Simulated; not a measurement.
**Geometry relaxation, with input and output: SiH4F**

SiH4F, multiplicity 2, computed with UKS PBE0/6-31G*.

The input holds or restrains some coordinates. It belongs to a series of runs on one base structure; here: pulled along the bonds that form and break, towards end A. Figures and captions count atoms from 1; the log counts them from 0 in places.

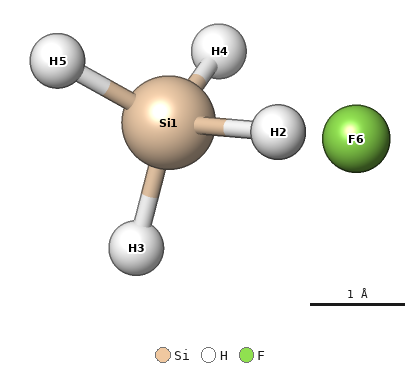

**Figure 1.** The input geometry (ball-and-stick view, seen at a tilt; atoms are numbered from 1 in the order of the input). Bond lengths as drawn: H–Si 1.46 to 1.71 Å.

The input:
```yaml
crystal:
  periodic: [false, false, false]
  atoms:
    - { symbol: Si, position_ang: [0.0, 0.0, 0.0] }
    - { symbol: H, position_ang: [0.0, 0.0, 1.71] }
    - { symbol: H, position_ang: [1.3768, 0.0, -0.4862] }
    - { symbol: H, position_ang: [-0.6877, 1.1914, -0.4862] }
    - { symbol: H, position_ang: [-0.6877, -1.1914, -0.4862] }
    - { symbol: F, position_ang: [0.0, 0.0, 2.93] }
magnetization:
  spin_polarized: true
  initial_magnetization: 1
basis:
  gaussian: { orbitals: "6-31G*" }
hamiltonian:
  xc: pbe0
relax:
  f_tol: 0.15
  max_steps: 25
  restrain:
    - { distance: [1, 5], at: 2.12, k: 30.0 }
    - { distance: [0, 1], at: 1.46, k: 30.0 }
output:
  orbitals: {}
```

Launch command:
```bash
dft run input.yaml --threads 1 --pin off --max-ram 2048MiB --backend cpu --events-out ev --progress --plain --runs-dir out
```

Log:
```
The last accepted step is kept in [file] (removed where the run ends without a failure and the disk answers)
Engine: dft, aarch64-unknown-linux-gnu
Functional definition: PBE0
  parameter a = 0.25
  parameter kappa = 0.804
  parameter beta = 0.06672455060314922
  exchange = (1 - a)*pbe_x(kappa = kappa, mu = beta*pi^2/3) + a*exact_x
  correlation = pbe_c(beta = beta)
436 factors; integrals over basis functions are off by at most 7.9e-4 eV
mean field evaluation 1: about -10648.4428 eV, gradient 2.0e1 eV
mean field evaluation 2: about -10645.5480 eV, gradient 3.6e1 eV
mean field evaluation 4: about -10649.9689 eV, gradient 8.7e-1 eV
mean field evaluation 8: about -10649.9833 eV, gradient 1.1e-2 eV
mean field evaluation 16: about -10649.9833 eV, gradient 2.2e-5 eV
mean field -10649.98326509 eV, -391.3796661740 hartree, gradient 2.2e-5 eV, S^2 0.757370; 0 other end points of the search recorded, 0 dependent functions left out
the calculation of the forces begins
reference -10649.98328627 eV, -391.3796669526 hartree; 14, 13 occupied and 28, 29 virtual orbitals, 436 factors
relax step   1: F+E_penalty+E_count = -10649.98326509 eV  Δ(F+E_penalty+E_count) = +0.000e0 eV  max|allowed force component| = 2.223e0 eV/Å  E_restraint = 13.08750000 eV  max|allowed force component, restraints' pulls added| = 3.228e1 eV/Å  Δτ_max = 0.0000 Å  (28 SCF iters, accepted)
  distance H 1 - F 5 = 1.2200 Å
  distance Si 0 - H 1 = 1.7100 Å
these checks for a lower state are left out or cut short: starts, cluster_reference, orbital_swaps, neighbouring_geometries, increment
436 factors; integrals over basis functions are off by at most 7.5e-4 eV
mean field -10649.54376902 eV, -391.3635149914 hartree, gradient 1.1e-5 eV, S^2 0.755006; 0 other end points of the search recorded, 0 dependent functions left out
the calculation of the forces begins
reference -10649.54379019 eV, -391.3635157693 hartree; 14, 13 occupied and 28, 29 virtual orbitals, 436 factors
relax step   2: F+E_penalty+E_count = -10649.54376902 eV  Δ(F+E_penalty+E_count) = +4.395e-1 eV  max|allowed force component| = 8.137e-1 eV/Å  E_restraint = 4.19450439 eV  max|allowed force component, restraints' pulls added| = 1.678e1 eV/Å  Δτ_max = 0.1965 Å  (36 SCF iters, accepted)
  distance H 1 - F 5 = 1.5948 Å
  distance Si 0 - H 1 = 1.5212 Å
these checks for a lower state are left out or cut short: starts, cluster_reference, orbital_swaps, neighbouring_geometries, increment
436 factors; integrals over basis functions are off by at most 7.5e-4 eV
mean field evaluation 32: about -10649.2799 eV, gradient 2.4e-2 eV
mean field -10649.27987585 eV, -391.3538170963 hartree, gradient 5.6e-7 eV, S^2 0.752147; 0 other end points of the search recorded, 0 dependent functions left out
the calculation of the forces begins
reference -10649.27989716 eV, -391.3538178794 hartree; 14, 13 occupied and 28, 29 virtual orbitals, 436 factors
relax step   3: F+E_penalty+E_count = -10649.27987585 eV  Δ(F+E_penalty+E_count) = +2.639e-1 eV  max|allowed force component| = 2.240e0 eV/Å  E_restraint = 0.57900576 eV  max|allowed force component, restraints' pulls added| = 5.381e0 eV/Å  Δτ_max = 0.1912 Å  (78 SCF iters, accepted)
  distance H 1 - F 5 = 1.9294 Å
  distance Si 0 - H 1 = 1.4125 Å
these checks for a lower state are left out or cut short: starts, cluster_reference, orbital_swaps, neighbouring_geometries, increment
436 factors; integrals over basis functions are off by at most 7.7e-4 eV
mean field -10649.30511893 eV, -391.3547447622 hartree, gradient 2.1e-7 eV, S^2 0.751700; 0 other end points of the search recorded, 0 dependent functions left out
the calculation of the forces begins
reference -10649.30514051 eV, -391.3547455553 hartree; 14, 13 occupied and 28, 29 virtual orbitals, 436 factors
relax step   4: F+E_penalty+E_count = -10649.30511893 eV  Δ(F+E_penalty+E_count) = -2.524e-2 eV  max|allowed force component| = 8.111e-1 eV/Å  E_restraint = 0.00342804 eV  max|allowed force component, restraints' pulls added| = 2.040e-1 eV/Å  Δτ_max = 0.1960 Å  (84 SCF iters, accepted)
  distance H 1 - F 5 = 2.1067 Å
  distance Si 0 - H 1 = 1.4671 Å
these checks for a lower state are left out or cut short: starts, cluster_reference, orbital_swaps, neighbouring_geometries, increment
436 factors; integrals over basis functions are off by at most 7.8e-4 eV
mean field -10649.30805424 eV, -391.3548526332 hartree, gradient 6.0e-6 eV, S^2 0.751683; 0 other end points of the search recorded, 0 dependent functions left out
the calculation of the forces begins
reference -10649.30807584 eV, -391.3548534268 hartree; 14, 13 occupied and 28, 29 virtual orbitals, 436 factors
relax step   5: F+E_penalty+E_count = -10649.30805424 eV  Δ(F+E_penalty+E_count) = -2.935e-3 eV  max|allowed force component| = 6.565e-1 eV/Å  E_restraint = 0.00377550 eV  max|allowed force component, restraints' pulls added| = 3.731e-2 eV/Å  Δτ_max = 0.0186 Å  (42 SCF iters, accepted)
  distance H 1 - F 5 = 2.1117 Å
  distance Si 0 - H 1 = 1.4735 Å
436 factors; integrals over basis functions are off by at most 7.8e-4 eV
mean field evaluation 64: about -10649.2992 eV, gradient 3.4e-2 eV
mean field evaluation 96: about -10649.2966 eV, gradient 1.4e0 eV
```

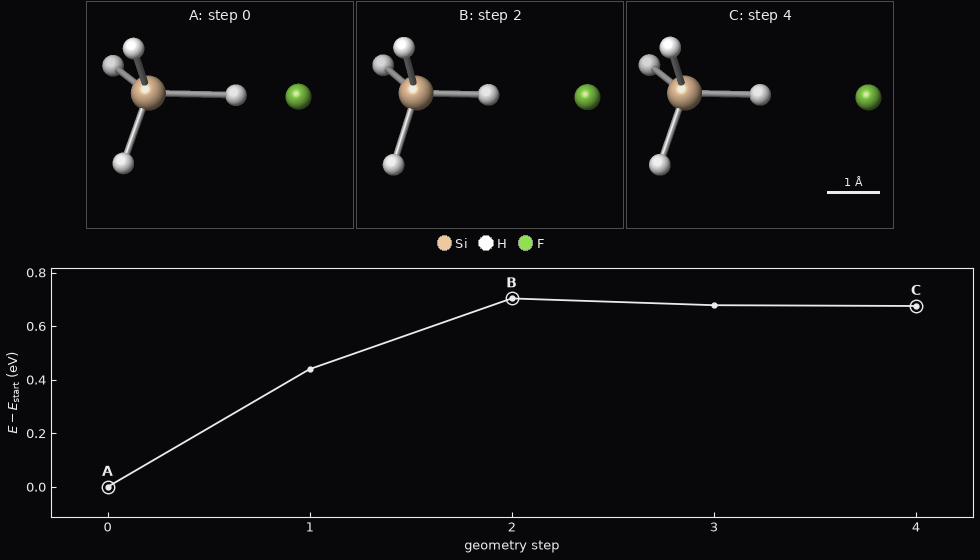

**Figure 2.** Frames of the restrained relaxation (ball-and-stick view, seen at a tilt) above the curves, on which the letters mark them (the first geometry is step 0 here and step 1 in the log).

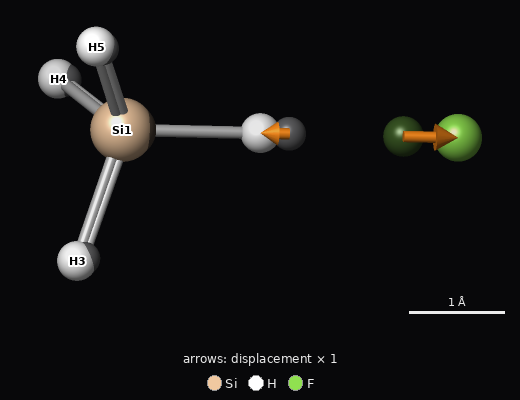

**Figure 3.** Start (faint) and end (solid) with the displacements as orange arrows, at true length (ball-and-stick view, seen at a tilt). The two geometries are laid on each other by the best rigid fit. The energy rises by 0.675 eV in 4 geometry steps. The largest force component goes from 2.2 to 0.66 eV/Å. The atom that moves furthest after the best rigid fit is F6 (0.58 Å). By element the largest moves are F 0.58 Å, H 0.31 Å, Si 0.07 Å. Among the contacts that change: Si1–H2 1.710 → 1.474 Å, Si1–H3 1.460 → 1.487 Å. (Atoms are counted from 1 in the order of the input.)

```
mean field -10649.30805424 eV, -391.3548526332 hartree, gradient 6.0e-6 eV, S^2 0.751683; 5 other end points of the search recorded, 0 dependent functions left out
the calculation of the forces begins
reference -10649.30807584 eV, -391.3548534268 hartree; 14, 13 occupied and 28, 29 virtual orbitals, 436 factors
Total energy: -10649.30807584 eV, -391.3548534268 hartree
Atom 0 at     0.000289    -0.000000    -0.071188 Å, force     0.000082     0.000000    -0.443031 eV/Å
Atom 1 at     0.000132    -0.000000     1.402336 Å, force    -0.000075    -0.000000     0.656518 eV/Å
Atom 2 at     1.406224     0.000000    -0.554446 Å, force     0.007544     0.000000     0.010573 eV/Å
Atom 3 at    -0.702599     1.217533    -0.554672 Å, force    -0.003787     0.006520     0.010569 eV/Å
Atom 4 at    -0.702599    -1.217533    -0.554672 Å, force    -0.003787    -0.006520     0.010569 eV/Å
Atom 5 at    -0.000047     0.000000     3.514042 Å, force     0.000022     0.000000    -0.245197 eV/Å
Dipole moment:     0.000014    -0.000000    -0.161568 e Å
```

Trajectory as extended XYZ (Å, eV, eV/Å), 5 frames, from step=1 to step=5:
```
6
Properties=species:S:1:pos:R:3:forces:R:3 step=1 energy=-10649.98327
Si    0.0000    0.0000    0.0000    0.0218   0.0000  -0.0551
H     0.0000    0.0000    1.7100    0.0000   0.0000   2.2166
H     1.3768    0.0000   -0.4862    0.5670   0.0000   0.0256
H    -0.6877    1.1914   -0.4862   -0.2944   0.5099   0.0181
H    -0.6877   -1.1914   -0.4862   -0.2944  -0.5099   0.0181
F     0.0000    0.0000    2.9300   -0.0001   0.0000  -2.2233
6
Properties=species:S:1:pos:R:3:forces:R:3 step=2 energy=-10649.54377
Si    0.0002    0.0000   -0.0077    0.0077   0.0000  -0.0869
H     0.0000    0.0000    1.5135    0.0002   0.0000   0.8137
H     1.3964    0.0000   -0.4775    0.2546   0.0000  -0.0047
H    -0.6976    1.2087   -0.4776   -0.1312   0.2279  -0.0076
H    -0.6976   -1.2087   -0.4776   -0.1312  -0.2279  -0.0076
F     0.0000    0.0000    3.1083    0.0000   0.0000  -0.7068
6
Properties=species:S:1:pos:R:3:forces:R:3 step=3 energy=-10649.27988
Si    0.0003    0.0000   -0.0424    0.0035   0.0000  -1.3505
H     0.0001    0.0000    1.3701    0.0000   0.0000   2.2399
H     1.4034    0.0000   -0.4818    0.2780   0.0000  -0.1827
H    -0.7012    1.2149   -0.4819   -0.1407   0.2446  -0.1842
H    -0.7012   -1.2149   -0.4819   -0.1407  -0.2446  -0.1842
F     0.0000    0.0000    3.2994    0.0000   0.0000  -0.3384
6
Properties=species:S:1:pos:R:3:forces:R:3 step=4 energy=-10649.30512
Si    0.0003    0.0000   -0.0784    0.0000   0.0000  -0.4180
H     0.0001    0.0000    1.3887    0.0000   0.0000   0.8111
H     1.4125    0.0000   -0.5413   -0.0053   0.0000  -0.0468
H    -0.7057    1.2229   -0.5415    0.0026  -0.0044  -0.0469
H    -0.7057   -1.2229   -0.5415    0.0026   0.0044  -0.0469
F     0.0000    0.0000    3.4954    0.0000   0.0000  -0.2525
6
Properties=species:S:1:pos:R:3:forces:R:3 step=5 energy=-10649.30805
Si    0.0003    0.0000   -0.0712    0.0001   0.0000  -0.4430
H     0.0001    0.0000    1.4023   -0.0001   0.0000   0.6565
H     1.4062    0.0000   -0.5544    0.0075   0.0000   0.0106
H    -0.7026    1.2175   -0.5547   -0.0038   0.0065   0.0106
H    -0.7026   -1.2175   -0.5547   -0.0038  -0.0065   0.0106
F     0.0000    0.0000    3.5140    0.0000   0.0000  -0.2452
```

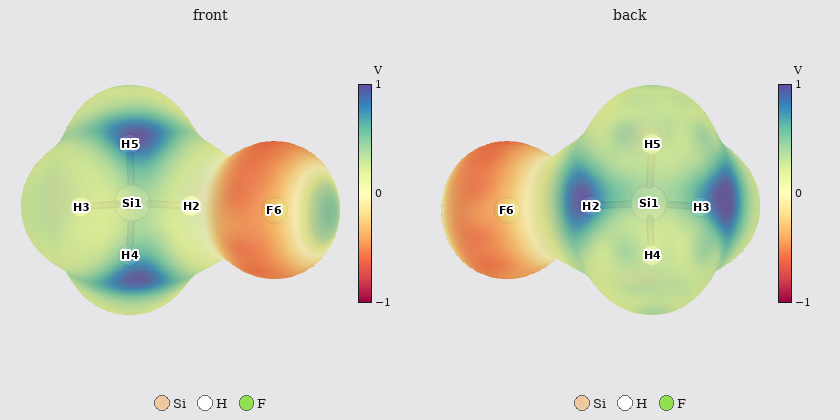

**Figure 4.** The electrostatic potential painted on the density surface at 0.002 e/bohr³, seen at a tilt and from behind; the colour scale runs from red (negative) to blue (positive). A positive charge is drawn to the negative regions and a negative charge to the positive ones.

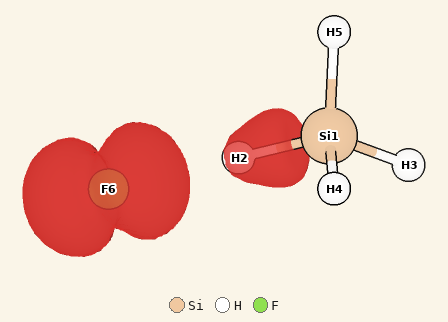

**Figure 5.** Isosurfaces of the spin density at +0.02 (red) and −0.02 e/Å³ (blue), seen at an oblique angle. The unpaired spin (1 electron) lies mostly on F6 (about 0.9), in electrons by Hirshfeld's partition. Only one sign reaches the isovalue.

Results in brief:

```tsv
quantity	value
outcome	converged under the restraints of the input
total energy	−10649.3081 eV
mean-field energy	−10649.3081 eV
⟨S²⟩	0.752
largest force (length of the vector) at the end, held atoms and coordinates included	0.657 eV/Å
hardware	1 thread of Arm Neoverse V2, 24 GiB of memory available, shared host
wall time	13 s
peak memory	0.11 GiB
```
